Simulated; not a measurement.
## Stack of 2H-MoS2 under 2H-MoSSe, shifted by two thirds of the diagonal in a perpendicular field

Wanted: the out-of-plane response of the stack of 2H-MoS2 under 2H-MoSSe, shifted by two thirds of the diagonal. A positive field points along +c.

Method: plane-wave DFT, PBE-D3(BJ), built-in PAW.

**1. The structure**

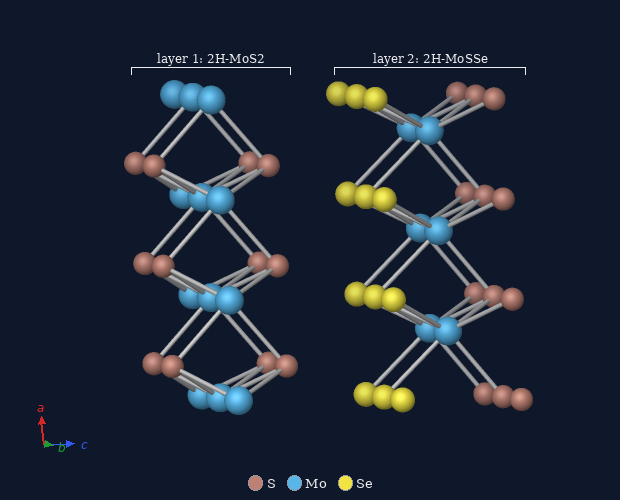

The cell as given, from the side, with the c axis across the page (sulfur pink, molybdenum blue, selenium yellow). 3×2×1 cells are drawn. Bonds to atoms that aren't drawn are left out. Some periodic images of atoms are drawn too.

The cell holds 6 atoms: 3 S, 2 Mo and 1 Se. Cell: a = 3.215 Å, b = 3.215 Å, c = 50.406 Å, α = 90.0°, β = 90.0°, γ = 120.0°. Regions: layer 1: 2H-MoS2, 3 atoms (2 S and 1 Mo); layer 2: 2H-MoSSe, 3 atoms (1 Se, 1 Mo and 1 S). Vacuum lies along c.

**2. Relaxation**

The starting cell is a guess, so the in-plane lattice and the atoms are relaxed first, with the slab cut off from its images along the normal.

Input file input.yaml:

```yaml
crystal:
  lattice:
    - [3.215, 0.0, 0.0]
    - [-1.6075, 2.7842716732, 0.0]
    - [0.0, 0.0, 50.4056691145]
  atoms:
    - { symbol: S, position: [0.3333333333, 0.6666666667, 0.4037244294] }
    - { symbol: Mo, position: [0.0, 0.0, 0.4360878301] }
    - { symbol: S, position: [0.3333333333, 0.6666666667, 0.4684512308] }
    - { symbol: Se, position: [0.0, 0.0, 0.5289602976] }
    - { symbol: Mo, position: [0.6666666667, 0.3333333333, 0.5648377197] }
    - { symbol: S, position: [0.0, 0.0, 0.5962755706] }
  periodic: [true, true, false]
kpoints:
  mp_grid: { grid: [12, 12, 1] }
hamiltonian:
  xc: pbe
  dispersion: d3bj
scf:
  occupations: { method: fermi_dirac, width: 0.05 }
  convergence: { dr2_threshold: 1.0e-09 }
relax:
  f_tol: 0.004
  max_steps: 90
  cell: {}
output:
  write_potential: true
  write_density: true
  volumetric_format: npy
```

On the command line:

```sh
$ dft run input.yaml --threads 2 --pin off --max-ram 3072MiB --backend cpu --events-out ev --progress --plain --runs-dir out
```

Numbers of over 12 decimals in the logs are rounded to 6 here.

The program printed:

```text
Warning: relax.cell: scf.convergence.dr2_threshold = 1e-9 eV is looser than the 1.54514371011e-10 eV advised for a relaxation that steers and ends on the stress (1e-10 eV for each atom of the cell: 6, times the square of relax.cell.stress_2d_tol = 0.05 N/m over 19.7 Å (the atoms' height at the walk's start and 5 Å past either face), 2.537e-2 GPa, over a crystal's default 0.05). What an SCF threshold leaves in a stress goes as its square root, and in the free energy as the threshold itself, and one threshold admits the most on a small cell: [figures from the program's tests cut] Set scf.convergence.dr2_threshold to 1.54514371011e-10 eV or tighter. [rest of the remark cut]
Engine: dft, x86_64-unknown-linux-gnu
Pseudopotentials: kind: paw
Pseudopotential: S, paw, valence charge 6, recommended cutoff 420 eV (normal), S.paw
Pseudopotential: Mo, paw, valence charge 14, recommended cutoff 420 eV (normal), Mo.paw
Pseudopotential: Se, paw, valence charge 16, recommended cutoff 420 eV (normal), Se.paw
Functional definition: PBE
  parameter kappa = 0.804
  parameter beta = 0.066725
  exchange = pbe_x(kappa = kappa, mu = beta*pi^2/3)
  correlation = pbe_c(beta = beta)
Crystal: 6 atoms, lattice volume = 451.203 Å³
Basis set: ecut = 420 eV, 9001 PW (Γ), exchange–correlation on 48×48×720 points (8 copies of the dense FFT grid, shifted against one another)
Bands: 38, of which v1, the nominal top of the filled ones, is band 31 counted from 1 (30 counted from 0)
Symmetry: 6 space group operations
Space group: P3m1 (ITA 156), of the structure as read, at distance tolerance 7.7e-5 Å
k-points: 19 of 144 (time reversal used)
Non-local potential: S, projectors of the file, l = 0: 2, l = 1: 2, l = 2: 2
Non-local potential: Mo, projectors of the file, l = 0: 3, l = 1: 2, l = 2: 2, l = 3: 1
Non-local potential: Se, projectors of the file, l = 0: 2, l = 1: 2, l = 2: 3, l = 3: 1
PAW form: soft (Blöchl's): semilocal exchange-correlation on the pseudo side does not see the compensation charge
PAW one-centre angular grid: S, 110 points (default); XC on 64 Gauss nodes
PAW one-centre angular grid: Mo, 590 points (default); XC on 64 Gauss nodes
PAW one-centre angular grid: Se, 590 points (default); XC on 64 Gauss nodes
Initial density: superposition of atomic densities (neutral atoms: chi_scale 0, normalization atom), corrected by the library's trained network
Initial wavefunctions: pseudopotential atomic-orbital guess
Functional: x = pbe(κ = 0.804, μ = 0.219515), c = pbe(β = 0.066725)
SCF iter   1: F=—  HF=-18094.263608 eV  |F-HF|=—  |Δ(HF+E_count)|=         —  Δρ=2.92e-3  dr2=5.22e-2  ethr=1.77e-3  ⟨swp⟩=15.9  Hψ=5195  notcnv=0
preconditioner: auto → Resta (q_TF=auto, 1.960 Å⁻¹)  ε∞=3.0  [insulator: Δε(μ)=1.148 eV  Ē_g=7.500 eV  σ=0.050 eV  W_gap=1.00  n_scr=30 (ndim 8)  ℏωp=10.5 eV  f_vac=0.735  D(μ)=0.00/eV (n_scr^D=0)  ε∞_Penn≈3.0  vacuum switching on, ρ_ref=4.1e-3 e/Å³]
SCF iter   2: F=—  HF=-18094.273511 eV  |F-HF|=—  |Δ(HF+E_count)|=   9.90e-3  Δρ=1.99e-3  dr2=8.07e-2  ethr=8.42e-5  ⟨swp⟩=3.4  Hψ=1714  notcnv=0  defer=19
SCF iter   3: F=—  HF=-18094.270365 eV  |F-HF|=—  |Δ(HF+E_count)|=   3.15e-3  Δρ=1.24e-3  dr2=1.61e-2  ethr=8.42e-5  ⟨swp⟩=2.7  Hψ=1189  notcnv=0  defer=19
SCF iter   4: F=—  HF=-18094.271616 eV  |F-HF|=—  |Δ(HF+E_count)|=   1.25e-3  Δρ=6.57e-4  dr2=4.90e-3  ethr=2.60e-5  ⟨swp⟩=2.3  Hψ=1078  notcnv=0  defer=16
SCF iter   5: F=—  HF=-18094.271485 eV  |F-HF|=—  |Δ(HF+E_count)|=   1.31e-4  Δρ=2.13e-4  dr2=2.30e-4  ethr=7.90e-6  ⟨swp⟩=2.8  Hψ=1076  notcnv=0  defer=16
SCF iter   6: F=—  HF=-18094.271596 eV  |F-HF|=—  |Δ(HF+E_count)|=   1.11e-4  Δρ=9.55e-5  dr2=9.74e-5  ethr=3.71e-7  ⟨swp⟩=3.2  Hψ=1528  notcnv=0  defer=16
SCF iter   7: F=—  HF=-18094.271525 eV  |F-HF|=—  |Δ(HF+E_count)|=   7.08e-5  Δρ=4.30e-5  dr2=1.50e-5  ethr=1.57e-7  ⟨swp⟩=2.8  Hψ=1030  notcnv=0  defer=16
SCF iter   8: F=—  HF=-18094.271524 eV  |F-HF|=—  |Δ(HF+E_count)|=   1.67e-6  Δρ=1.40e-5  dr2=1.15e-6  ethr=2.41e-8  ⟨swp⟩=3.2  Hψ=1243  notcnv=0  defer=16
SCF iter   9: F=—  HF=-18094.271391 eV  |F-HF|=—  |Δ(HF+E_count)|=   1.32e-4  Δρ=7.27e-6  dr2=6.12e-7  ethr=1.86e-9  ⟨swp⟩=3.2  Hψ=1527  notcnv=0  defer=16
SCF iter  10: F=—  HF=-18094.271391 eV  |F-HF|=—  |Δ(HF+E_count)|=   4.45e-8  Δρ=2.92e-6  dr2=4.18e-8  ethr=9.88e-10  ⟨swp⟩=2.6  Hψ=1016  notcnv=0  defer=16
SCF iter  11: F=—  HF=-18094.271391 eV  |F-HF|=—  |Δ(HF+E_count)|=   6.29e-8  Δρ=1.31e-6  dr2=2.89e-8  ethr=6.74e-11  ⟨swp⟩=3.0  Hψ=1503  notcnv=0  defer=16
SCF iter  12: F=—  HF=-18094.271391 eV  |F-HF|=—  |Δ(HF+E_count)|=   9.67e-9  Δρ=4.50e-7  dr2=1.84e-9  ethr=4.67e-11  ⟨swp⟩=2.8  Hψ=1134  notcnv=0  defer=16
SCF iter  13: F=—  HF=-18094.271391 eV  |F-HF|=—  |Δ(HF+E_count)|=   1.50e-9  Δρ=2.05e-7  dr2=1.14e-9  ethr=1.61e-12  ⟨swp⟩=12.1  Hψ=5573  notcnv=0
SCF iter  14: F=-18094.271391 eV  HF=-18094.271391 eV  |F-HF|=1.42e-10  |Δ(HF+E_count)|=  6.51e-10  Δρ=7.15e-8  dr2=8.18e-11  ethr=1.61e-12  ⟨swp⟩=9.4  Hψ=4246  notcnv=0
SCF 1 converged in 14 iterations: F = -18094.271391 eV  dr2 = 8.18e-11
  greatest PAW one-centre occupation: 1.000 electrons in one spin orbital (limit 2), on the Se atom at site 3 (counted from 0), in its partial waves of l = 2
relax step   1: F+E_penalty+E_count = -18094.27139144 eV  Δ(F+E_penalty+E_count) = +0.000e0 eV  max|allowed force component| = 1.417e0 eV/Å  Δτ_max = 0.0000 Å  P = -7.920 N/m  Ω = 451.203 Å³  fix = [c, alpha, beta]  reactions: c +0.000 N/m  (14 SCF iters, accepted)
Crystal: 6 atoms, lattice volume = 448.601 Å³
Basis set: ecut = 420 eV, 8929 PW (Γ), exchange–correlation on 48×48×720 points (8 copies of the dense FFT grid, shifted against one another)
Initial density: handed on by an earlier stage of this run
Initial wavefunctions: those handed on with the density
iter 1 solved again at ethr=4.03e-4 eV; its pass at ethr=3.10e-3 eV (dr2=2.50e-1 eV) is discarded
SCF iter   1: F=—  HF=-18094.357083 eV  |F-HF|=—  |Δ(HF+E_count)|=         —  Δρ=7.15e-3  dr2=2.75e-1  ethr=4.03e-4  ⟨swp⟩=2.4  Hψ=5748  notcnv=0
eigensolver tolerance schedule calibrated: the retry pair's looser diagonalisation under-reported the residual by θ = 0.09 (0.10/decade); ethr = c·dr2/N_el runs at the constant in force after the calibration composes with the one it found (an armed cap, an earlier calibration), c = 9.4e-2
preconditioner: auto → Resta (q_TF=auto, 1.962 Å⁻¹)  ε∞=2.7  [insulator: Δε(μ)=0.426 eV  Ē_g=7.959 eV  σ=0.050 eV  W_gap=0.97  n_scr=30 (ndim 8)  ℏωp=10.5 eV  f_vac=0.744  D(μ)=0.01/eV (n_scr^D=0)  ε∞_Penn≈2.7  vacuum switching on, ρ_ref=4.6e-3 e/Å³]
[...]
SCF iter   8: F=—  HF=-18094.509661 eV  |F-HF|=—  |Δ(HF+E_count)|=   2.11e-5  Δρ=2.80e-5  dr2=4.34e-6  ethr=2.96e-8  ⟨swp⟩=3.5  Hψ=1656  notcnv=0  defer=4
SCF iter   9: F=—  HF=-18094.509529 eV  |F-HF|=—  |Δ(HF+E_count)|=   1.32e-4  Δρ=1.83e-5  dr2=2.59e-6  ethr=7.00e-9  ⟨swp⟩=3.2  Hψ=1267  notcnv=0  defer=4
SCF iter  10: F=—  HF=-18094.509529 eV  |F-HF|=—  |Δ(HF+E_count)|=   1.35e-7  Δρ=4.47e-6  dr2=1.07e-7  ethr=4.18e-9  ⟨swp⟩=3.1  Hψ=1219  notcnv=0  defer=4
SCF iter  11: F=—  HF=-18094.509529 eV  |F-HF|=—  |Δ(HF+E_count)|=   1.10e-7  Δρ=2.00e-6  dr2=1.54e-8  ethr=1.73e-10  ⟨swp⟩=3.0  Hψ=1550  notcnv=0  defer=4
SCF iter  12: F=—  HF=-18094.509529 eV  |F-HF|=—  |Δ(HF+E_count)|=   2.69e-8  Δρ=6.86e-7  dr2=4.40e-9  ethr=2.48e-11  ⟨swp⟩=3.0  Hψ=1550  notcnv=0  defer=4
SCF iter  13: F=-18094.509529 eV  HF=-18094.509529 eV  |F-HF|=8.48e-10  |Δ(HF+E_count)|=  4.37e-11  Δρ=3.28e-7  dr2=9.54e-10  ethr=1.61e-12  ⟨swp⟩=10.6  Hψ=6515  notcnv=0
SCF 3 converged in 13 iterations: F = -18094.509529 eV  dr2 = 9.54e-10
relax step   3: F+E_penalty+E_count = -18094.50952921 eV  Δ(F+E_penalty+E_count) = -1.980e-1 eV  max|allowed force component| = 2.441e-1 eV/Å  Δτ_max = 0.1929 Å  P = -0.217 N/m  Ω = 441.824 Å³  energy of the carried Pulay correction = +2.535e-4 eV  fix = [c, alpha, beta]  reactions: c -0.000 N/m  (13 SCF iters, accepted)
[...]
relax step   4: F+E_penalty+E_count = -18094.50884013 eV  Δ(F+E_penalty+E_count) = +6.891e-4 eV  max|allowed force component| = 5.716e-2 eV/Å  Δτ_max = 0.1313 Å  P = -0.437 N/m  Ω = 442.832 Å³  energy of the carried Pulay correction = +2.260e-4 eV  fix = [c, alpha, beta]  (15 SCF iters, rejected (line search))
[...]
relax step   5: F+E_penalty+E_count = -18094.51478145 eV  Δ(F+E_penalty+E_count) = -5.252e-3 eV  max|allowed force component| = 5.323e-2 eV/Å  Δτ_max = 0.0459 Å  P = +0.156 N/m  Ω = 442.577 Å³  energy of the carried Pulay correction = +2.330e-4 eV  fix = [c, alpha, beta]  reactions: c +0.000 N/m  (15 SCF iters, accepted)
[...]
relax step   6: F+E_penalty+E_count = -18094.51497685 eV  Δ(F+E_penalty+E_count) = -1.954e-4 eV  max|allowed force component| = 3.634e-3 eV/Å  Δτ_max = 0.0089 Å  P = +0.011 N/m  Ω = 442.611 Å³  energy of the carried Pulay correction = +2.320e-4 eV  fix = [c, alpha, beta]  reactions: c +0.000 N/m  (11 SCF iters, accepted)
Initial wavefunctions: pseudopotential atomic-orbital guess (no wavefunctions were taken with the density)
iter 1 solved again at ethr=9.50e-8 eV; its pass at ethr=3.10e-3 eV (dr2=5.89e-5 eV) is discarded
SCF iter   1: F=—  HF=-18094.514897 eV  |F-HF|=—  |Δ(HF+E_count)|=         —  Δρ=1.34e-5  dr2=1.19e-7  ethr=9.50e-8  ⟨swp⟩=6.5  Hψ=8914  notcnv=0
preconditioner: auto → Resta (q_TF=auto, 1.966 Å⁻¹)  ε∞=2.8  [insulator: Δε(μ)=0.906 eV  Ē_g=7.852 eV  σ=0.050 eV  W_gap=1.00  n_scr=30 (ndim 8)  ℏωp=10.6 eV  f_vac=0.742  D(μ)=0.00/eV (n_scr^D=0)  ε∞_Penn≈2.8  vacuum switching on, ρ_ref=4.5e-3 e/Å³]
SCF iter   2: F=—  HF=-18094.514726 eV  |F-HF|=—  |Δ(HF+E_count)|=   1.71e-4  Δρ=6.54e-6  dr2=3.22e-8  ethr=1.93e-10  ⟨swp⟩=4.3  Hψ=2150  notcnv=0
SCF iter   3: F=—  HF=-18094.514726 eV  |F-HF|=—  |Δ(HF+E_count)|=   2.70e-8  Δρ=1.95e-6  dr2=6.65e-8  ethr=5.19e-11  ⟨swp⟩=3.0  Hψ=1507  notcnv=0
SCF iter   4: F=—  HF=-18094.514726 eV  |F-HF|=—  |Δ(HF+E_count)|=   4.21e-9  Δρ=8.69e-7  dr2=4.89e-9  ethr=5.19e-11  ⟨swp⟩=2.8  Hψ=1073  notcnv=0
SCF iter   5: F=-18094.514726 eV  HF=-18094.514726 eV  |F-HF|=9.09e-11  |Δ(HF+E_count)|=  6.04e-10  Δρ=3.03e-7  dr2=5.67e-10  ethr=1.61e-12  ⟨swp⟩=13.9  Hψ=6765  notcnv=0
SCF 7 converged in 5 iterations: F = -18094.514726 eV  dr2 = 5.67e-10
relax step   7: F+E_penalty+E_count = -18094.51472599 eV  Δ(F+E_penalty+E_count) = +2.509e-4 eV  max|allowed force component| = 3.683e-3 eV/Å  Δτ_max = 0.0000 Å  P = +0.013 N/m  Ω = 442.611 Å³  fix = [c, alpha, beta]  reactions: c +0.000 N/m  stress off target by 1.34e-2 N/m on what of the cell is left free  SCF on the basis re-selected at this cell (its energy is not comparable with the rows above)  (5 SCF iters)
basis re-selected at this cell: Δ(F+E_penalty+E_count) = +2.509e-4 eV, ΔP = +0.002 N/m vs the last step (what re-selecting the basis moved, of the pressure what is left beyond the Pulay correction that the steps carried, after the strain that the cell walked since its last selection, with what the two solves' SCF thresholds leave and, on support functions, any second-order correction that the steps lacked; it is no m [...]
WARN: The output density's exchange-correlation potential varies sharply where the density is thin. Do not read a vacuum level from v_tot or v_xc, or from such a field of the output density. On a cell that repeats whose density bears no net charge and no dipole along the vacuum's axis use v_es (v_loc + v_h of the components); under efield.dipole_correction with no amplitude use v_es + v_field, which holds any externa [...]
SCF converged after 5 iterations
Free energy (F): -18094.514726 eV
Harris-Foulkes:  -18094.514726 eV  (|F-HF|=9.09e-11)
Internal energy: -18094.514722 eV  (E = F + TS)
E sigma→0 (E₀):  -18094.514724 eV
Entropy (-TS):   -0.000004 eV (-0.001 meV/atom)
Fermi energy:    -5.109861 eV
--- Per-component energies (eV) ---
  E_band       = -1683.699946
  E_kinetic    = 1324.985169
  E_local      = -363372.150612  (includes V_loc(G=0)·N_el)
  E_nonlocal   = -225.253488
  E_hartree    = 180746.696255
  E_xc         = -764.713054
  E_vxc        = -821.547710  (∫ρ·V_xc dr)
  E_paw        = -10114.308722  (= ΣΔE_a)
  E_vpaw       = -83.125797  (= ΣTr[D̂ρ^β])
  E_aug_tail   = -0.000513  (compensation charges beyond the density's cutoff)
  E_ewald      = 174312.543140
  E_disp       = -2.312895  (pairwise vdW)
  E_smearing   = -0.000004  (= −TS)
  E_closure    = 0.000000  (closes the sum)
  Σ components = -18094.514726   (vs F -18094.514726, Δ=0.00e0)
--- Forces (eV/Å), atoms counted from 1 ---
  atom   1  S      0.00000000    -0.00000000    -0.00053633
  atom   2  Mo     0.00000000     0.00000000    -0.00107196
  atom   3  S      0.00000000    -0.00000000    -0.00119718
  atom   4  Se     0.00000000     0.00000000     0.00135098
  atom   5  Mo     0.00000000    -0.00000000    -0.00223181
  atom   6  S      0.00000000    -0.00000000     0.00368263
  max |Σ_I F_I| component: 3.67e-6 eV/Å
--- 2D stress c σ (N/m, compression-positive) ---
        0.013355       0.000000       0.000000
        0.000000       0.013355       0.000000
        0.000000       0.000000       0.000000
  P = ½ c Tr σ = 0.0134 N/m
--- Band table (eV; the first three rows and the last of 19) ---
  k-point 0: bands = [... 27 lower, -6.6973, -6.6973, -6.1495, -5.5712, -3.5623, -3.5623, -3.3037, -3.3037, ... 3 higher]
  k-point 1: bands = [... 27 lower, -6.8416, -6.6772, -6.1240, -5.6769, -3.6788, -3.5297, -3.4295, -3.3743, ... 3 higher]
  k-point 2: bands = [... 27 lower, -7.0794, -6.7794, -6.3679, -5.9687, -3.9511, -3.7246, -3.6942, -3.2622, ... 3 higher]
  k-point 18: bands = [... 27 lower, -8.4653, -7.8346, -6.3349, -5.6066, -4.6649, -3.8447, -3.2574, -3.0681, ... 3 higher]
  the weakly bound empty levels are not read free of the cell's end (no_gap_told)
--- Relaxed structure (6 steps of the walk, 5 accepted, 1 SCFs on fresh bases) ---
  F+E_penalty+E_count = -18094.51472599 eV   max|allowed force component| = 3.683e-3 eV/Å   (the final SCF, on the basis selected at the relaxed cell)
  cell:  # Å, volume = 442.6114 Å³
    - [3.184244, 0.0, 0]
    - [-1.592122, 2.757636, 0]
    - [0, 0, 50.4056691145]
  atoms:
    - { symbol: S, position: [0.333333, 0.666667, 0.407307] }
    - { symbol: Mo, position: [-1.233581138454445e-17, -1.8503717079240052e-17, 0.438184] }
    - { symbol: S, position: [0.333333, 0.666667, 0.469042] }
    - { symbol: Se, position: [-1.2335811384544452e-17, -1.8503717079240055e-17, 0.528331] }
    - { symbol: Mo, position: [0.666667, 0.333333, 0.562412] }
    - { symbol: S, position: [-1.233581138454445e-17, -1.8503717079240052e-17, 0.593061] }
```

The job ended after 5.6 min (2 threads of Intel Xeon at 2.50GHz (Skylake/Cascade Lake), shared host; peak memory 0.8 GiB).

Relaxation path:

| step | energy less that of the first step (eV) | largest force component (eV/Å) | volume (Å³) |
| --- | --- | --- | --- |
| 1 | 0.0000 | 1.4169 | 451.20 |
| 2 | -0.0402 | 2.2704 | 448.60 |
| 3 | -0.2381 | 0.2441 | 441.82 |
| 4 | -0.2374 | 0.0572 | 442.83 |
| 5 | -0.2434 | 0.0532 | 442.58 |
| 6 | -0.2436 | 0.0036 | 442.61 |
| 7* | -0.2433 | 0.0037 | 442.61 |

Relaxation steps marked * repeat the geometry before them on a plane-wave basis chosen anew for their cell, so energy and pressure can jump there. Relaxation step 4 was tried and not accepted.

The run keeps the 6 symmetry operations that it works with, so distortions that break them were not tested.

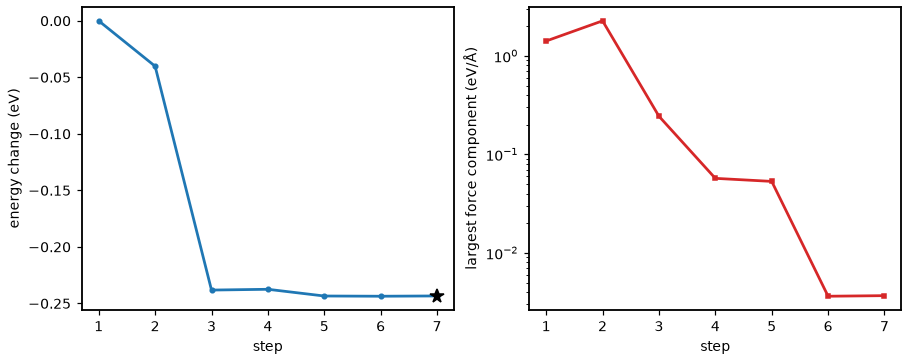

Energy and largest force along the relaxation. Stars mark steps on a basis chosen anew.

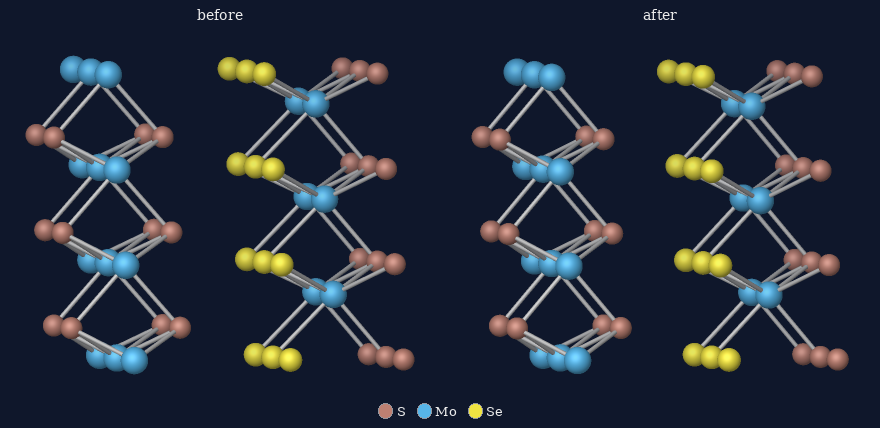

The structure before and after the relaxation, drawn at the same scale. Bonds to atoms that aren't drawn are left out.

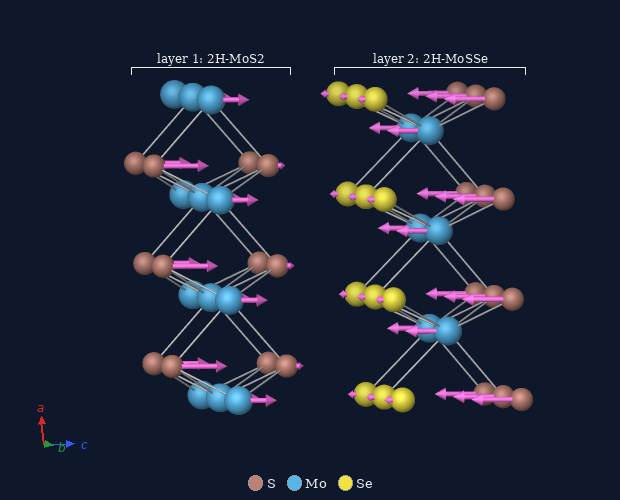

Displacements in the relaxation, exaggerated, measured against the changing cell; the longest in the cell stands for 0.18 Å. Bonds to atoms that aren't drawn are left out. 3×2×1 cells are drawn. Some periodic images of atoms are drawn too.

| cell as run | before | after | change |
| --- | --- | --- | --- |
| a (Å) | 3.215 | 3.184 | -1.0 % |
| b (Å) | 3.215 | 3.184 | -1.0 % |

The atoms that moved most (Å, along periodic axes as changes of fractional coordinates times the final cell, across vacuum about the mean position):

| atom | dx | dy | dz | length |
| --- | --- | --- | --- | --- |
| S1 | 0.000 | 0.000 | 0.181 | 0.181 |
| S6 | 0.000 | 0.000 | -0.162 | 0.162 |
| Mo5 | 0.000 | 0.000 | -0.122 | 0.122 |
| Mo2 | 0.000 | 0.000 | 0.106 | 0.106 |
| Se4 | 0.000 | 0.000 | -0.032 | 0.032 |
| S3 | 0.000 | 0.000 | 0.030 | 0.030 |

Final coordinates:

```xyz
6
Lattice="3.1842 0.0000 0.0000 -1.5921 2.7576 0.0000 0.0000 0.0000 50.4057" Properties=species:S:1:pos:R:3
S     0.0000    1.8384   20.5306
Mo    0.0000    0.0000   22.0870
S     0.0000    1.8384   23.6424
Se    0.0000    0.0000   26.6309
Mo    1.5921    0.9192   28.3488
S     0.0000    0.0000   29.8936
```

The lattice constant a goes from 3.215 to 3.184 Å.

[end of part 1 of 3]

[Logs are printed without paths, hosts, clocks, repeated set-up lines and the standing remarks that a program may print on its own settings, such as how far it seeks lower states.]

[Hosts, paths, dates, database ids (printed as entryN), source tags and the programs' standing remarks are cut or masked in the printed files.]

[Maps of the electrostatic potential energy from the program leave out the sawtooth potential of an applied field or a dipole correction, so their vacuum need not be flat; planar profiles and work functions include it.]
